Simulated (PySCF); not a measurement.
## Electronic structure of C₅H₅Cl₃HfS (Hf(C5H4SH)Cl3) in real space

Input file:

```
{"job": {"kind": "uv", "xc": "B3LYP", "basis": "def2-SVPD", "ip": true, "nstates": 10}, "charge": 0, "multiplicity": 1}
Hf    -0.391393     0.021326    -1.320729
C      0.284928    -0.823195     0.916769
S      0.568683    -2.550583     1.087614
C     -0.989389    -0.210566     1.070275
C     -0.836377     1.177916     0.832451
C      0.523105     1.423947     0.524812
C      1.219513     0.193178     0.583722
H      1.563967    -2.620146     0.175657
H     -1.917154    -0.728956     1.306642
H     -1.631884     1.922443     0.853779
H      0.956018     2.388264     0.261578
H      2.278986     0.039430     0.386318
Cl     1.416040    -1.066196    -2.396414
Cl    -0.744364     2.006950    -2.531487
Cl    -2.333448    -1.249911    -1.706996
```

Command:

```sh
OMP_NUM_THREADS=1 python probes_run.py task.json out
```

Geometry: PBE0-D3(BJ)/def2-SVP; core potentials replace the inner electrons of Hf.

All numbers below come from PySCF, B3LYP/def2-SVPD, SCF density, gas phase, scalar-relativistic core potentials on the heavy atoms.

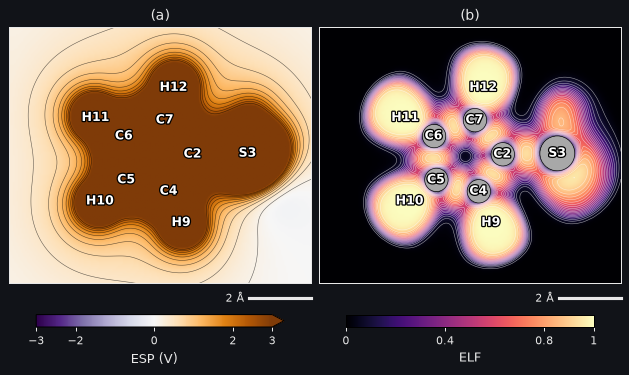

Figure 1. (a) molecular electrostatic potential; (b) ELF on the plane of atoms C4, C5 and C6. Grey discs cover the atomic cores in the ELF map.

Q: Interpret the plot.

A: Atoms in the plane: C, S and H.
C–C (1.42 Å): the ELF peaks at about 0.95 between the atoms; localised, covalent bonding.
C–S (1.76 Å): the ELF peaks at about 0.95 between the atoms (a shared electron pair).
C–H (1.09 Å): the ELF climbs to about 1 towards the hydrogen, as it does in any bond to H; an ordinary covalent bond to hydrogen.
The ELF also peaks beside S3, away from the bonds: lone-pair regions.
The potential has no marked negative region in this plane.

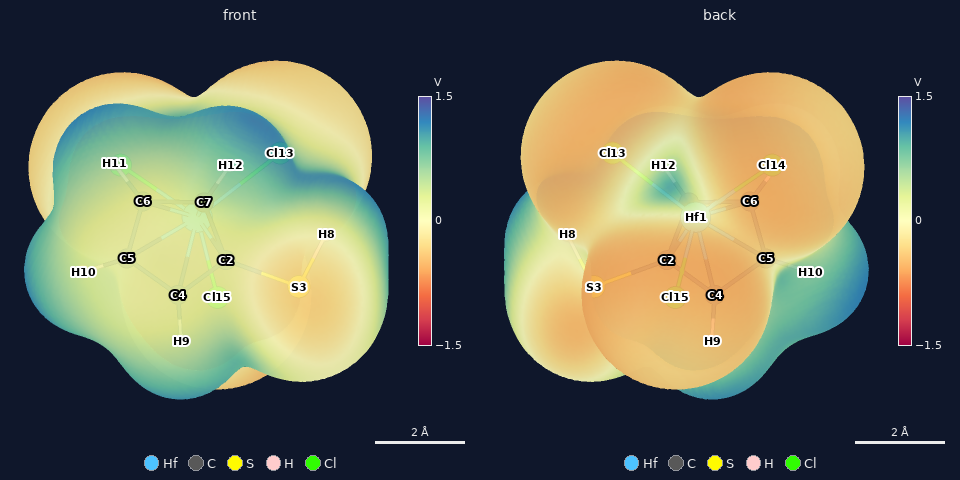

Figure 2. The electrostatic potential painted on the density surface at 0.001 e/bohr³, seen from the front and from behind; red is negative and blue positive.

Q: Where is the surface potential most negative and most positive?

A: The most negative region (about −0.6 V, or −14 kcal/mol for a unit charge) lies over Cl13, Cl14 and Cl15, the most positive (about +1.2 V, or +28 kcal/mol for a unit charge) over H8, H10, H11 and H12.

Q: How polar is the molecule by this calculation?

A: Its dipole moment is 3.73 D.

The TDDFT B3LYP/def2-SVPD run behind this (15 atoms in its input) needed 8.7 min on one thread of Arm Neoverse V1, with a peak memory of 1.6 GiB. The host was shared with other jobs.
